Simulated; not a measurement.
# Electrostatic potential of six layers of 1T-PtSSe

Six layers of 1T-PtSSe between vacuum on both sides (PBE-D3(BJ), 18 × 18 k-points in the plane). The curve is the electrostatic potential energy of an electron, averaged over planes parallel to the surface; zero is the Fermi level.

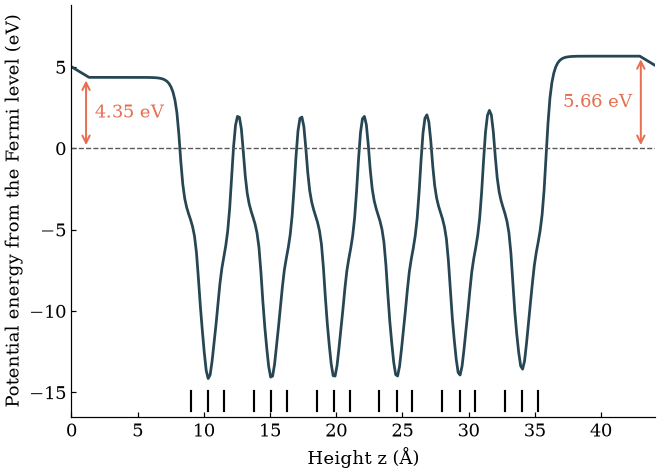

Away from the layers the potential is flat, and its height above the Fermi level is the work function: 5.66 eV on the upper face and 4.35 eV on the lower one. The difference of 1.31 eV is the step that the slab's dipole makes between its two sides. The kink at the cell's edge is the counter-step of the dipole correction. The ticks at the foot mark the 18 atomic layers, 26.3 Å from the first to the last. Near the atoms the curve depends on how their cores are smoothed; only its flat parts count here. Whether such a sheet can be made isn't tested here.

Unless a measurement is named, the values are calculated.

Measured cost: 7.3 min on 4 threads of Arm Neoverse N1, shared host (SCF, bands and DOS, PBE-D3(BJ), PtSeS, 18 atoms, k-mesh 18×18×1, cutoff 420 eV).
